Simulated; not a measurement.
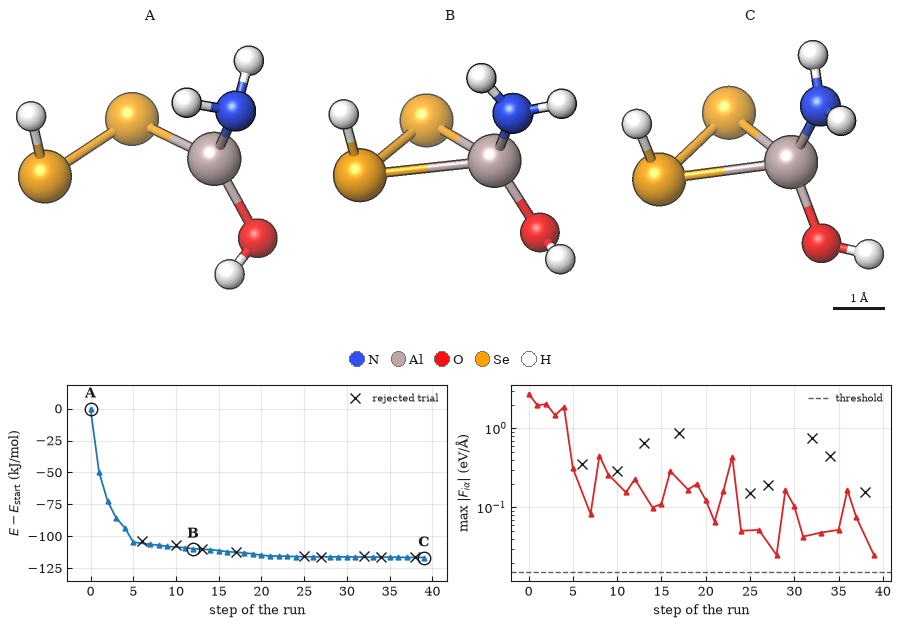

Frames of a relaxation of AlNH$_{4}$Se$_{2}$O, marked on the history of the run. A ball-and-stick model, seen at a tilt.

The run was meant to prepare an end point of a later path (inversion) calculation, from a guessed geometry; whether the relaxed structure still is that end point isn't judged here.

All numbers below come from RKS PBE0/def2-SVP. Settings: no spin polarisation; force threshold 0.015 eV/Å; at most 40 steps.

> What happens along the run?

The relaxation stopped without meeting its thresholds, so the last structure isn't shown to be converged. It used up its limit of 40 steps. After 30 accepted moves (39 points after the start) the energy has fallen by 116.6 kJ/mol. Largest force component: 2.7 eV/Å at the start, 0.025 eV/Å at the end. The line search rejected the trial steps at points 6, 10, 13, 17, 25, 27, 32, 34 and more of the run, counted from 0. An H atom moves most after the best rigid fit: 1.50 Å. Largest moves by element: H 1.50 Å, O 0.77 Å, Al 0.47 Å, N 0.41 Å, Se 0.30 Å. Some distances before and after: Al–Se 3.368 → 2.637 Å, Al–N 1.908 → 1.774 Å, Al–O 1.813 → 1.711 Å, H–N 1.099 → 1.013 Å. Bond angles that change, for instance: Al–Se–Se 92.3° → 67.4°, Al–N–H 106.4° → 125.1°, Al–N–H 105.5° → 124.1°. Among other motions, groups turn about Al–O by about 140°. From step 0 to 12: an H atom moves most (0.98 Å), energy −109.8 kJ/mol. From step 12 to 39: an H atom moves most (0.88 Å), energy −6.85 kJ/mol.

```tsv
step	E − E(0), kJ/mol	largest force component, eV/Å	note
0	0.00	2.7417	
1	-49.78	1.9462	
2	-72.44	2.0331	
3	-85.66	1.4631	
4	-93.25	1.8669	
5	-104.55	0.3124	
6	-104.09	0.3550	rejected
7	-106.35	0.0821	
8	-106.95	0.4495	
9	-107.92	0.2600	
10	-106.66	0.2856	rejected
12	-109.78	0.2270	
13	-109.70	0.6514	rejected
15	-111.18	0.1106	
16	-112.06	0.2867	
18	-112.94	0.1679	
19	-113.81	0.1972	
21	-115.43	0.0660	
22	-115.53	0.1615	
24	-115.93	0.0504	
25	-115.73	0.1521	rejected
27	-116.04	0.1909	rejected
28	-116.10	0.0249	
30	-116.16	0.1033	
31	-116.20	0.0426	
33	-116.29	0.0478	
34	-116.07	0.4492	rejected
36	-116.44	0.1648	
37	-116.56	0.0749	
39	-116.62	0.0248
```

Cost: the PBE0/def2-SVP relaxation behind this (9 atoms in its input) lasted 2.1 min of wall time on 2 threads of AMD EPYC 9R14 (Zen 4), with a peak memory of 0.4 GiB. The command was `dft run input.yaml --threads 2 --pin off --max-ram 3072MiB --backend cpu --events-out ev --progress --plain --runs-dir out`. The host was shared, and the program was a development build.
